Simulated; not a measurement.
# LaTiH3: what a guessed cell relaxes into

Where does this trial cell of LaTiH3 go when cell and atoms are let free?

Program: an electronic-structure code. Level of theory: DFT PBE, scalar-relativistic, plane waves, PAW. These are calculated values, not measurements.

### Step 1. The structure to begin with

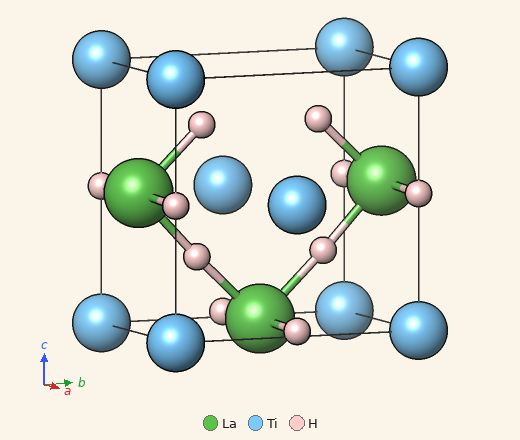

The starting structure, seen slightly off an axis (lanthanum green, titanium blue, hydrogen pink). Atoms on the faces are drawn again on the opposite ones. The cell drawn here is the conventional one.

As a file:

```
CELL_PARAMETERS angstrom
4.00931 0.00000 0.00000
0.00000 2.85617 2.85957
0.00000 -2.85617 2.85957
ATOMIC_POSITIONS crystal
La 0.50000 0.53100 0.53100
Ti 0.00000 0.00000 0.00000
H 0.50000 0.51800 0.03800
H 0.50000 0.03800 0.51800
H 0.00000 0.52000 0.52000
```

The cell is invented: species swapped into a database cell of ZrPbO3 (Amm2, No. 38), with La on the Zr sites, Ti on the Pb sites and H on the O sites. Its size is a rough estimate.

### Step 2. Probe: one point on a coarse mesh

input.yaml reads:

```yaml
crystal:
  lattice:
    - [4.0093084, 0.0, 0.0]
    - [0.0, 2.85617162, 2.85956603]
    - [0.0, -2.85617162, 2.85956603]
  atoms:
    - { symbol: La, position: [0.5, 0.53100002, 0.53100002] }
    - { symbol: Ti, position: [0.0, 0.0, 0.0] }
    - { symbol: H, position: [0.5, 0.51800001, 0.038] }
    - { symbol: H, position: [0.5, 0.038, 0.51800001] }
    - { symbol: H, position: [0.0, 0.51999998, 0.51999998] }
basis:
  ecutwfc: 420
kpoints:
  mp_grid: { grid: [4, 4, 4] }
hamiltonian:
  xc: pbe
scf:
  occupations: { method: gaussian, width: 0.1 }
  lower_state_search: "off"
output:
  forces: true
  stress: true
  eigenvalues: true
```

On the command line:

```
> dft run input.yaml --threads 1 --pin off --max-ram 2560MiB --backend cpu --events-out ev --progress --plain --runs-dir out
```

The log of the run (excerpt; [...] marks lines left out):

```text
[...]
SCF converged after 7 iterations
Free energy (F): -8794.505647 eV
[...]
E sigma→0 (E₀):  -8794.491150 eV
Entropy (-TS):   -0.028994 eV (-5.799 meV/atom)
Fermi energy:    9.408492 eV
[...]
--- Forces (eV/Å), atoms counted from 1 ---
  atom   1  La     0.00000000     0.00000000     0.28474983
  atom   2  Ti     0.00000000     0.00000000     0.23268223
  atom   3  H     -0.00000000     0.35500078    -0.29938423
  atom   4  H      0.00000000    -0.35500078    -0.29938423
  atom   5  H      0.00000000     0.00000000     0.08134626
[...]
--- Stress (GPa, compression-positive) ---
       13.799139       0.000000       0.000000
        0.000000      12.144781       0.000000
        0.000000       0.000000      12.552275
  P = ⅓ Tr σ = 12.8321 GPa (128.321 kbar)
--- Band table (eV; the first three rows and the last of 21) ---
  k-point 0: bands = ["-48.3646", "-24.5932", "-24.5915", "-24.5889", "-21.4108", "-5.1899", "-5.1745", "-5.1710", "3.4170", "4.4227", "4.4603", "9.8394", "9.8444", "9.8661", "9.9531", "9.9785", "13.0624", "13.0659"]
[...]
```

Wall time 16 s (1 thread of Intel Xeon at 2.50GHz (Skylake/Cascade Lake), shared host); peak memory 0.37 GiB.

The probe gives pressure 12.8 GPa, largest force 0.46 eV/Å, gap on this mesh none (metal). A guess like this is first relaxed loosely on the coarse mesh.

(Continued in part 2 of 4.)
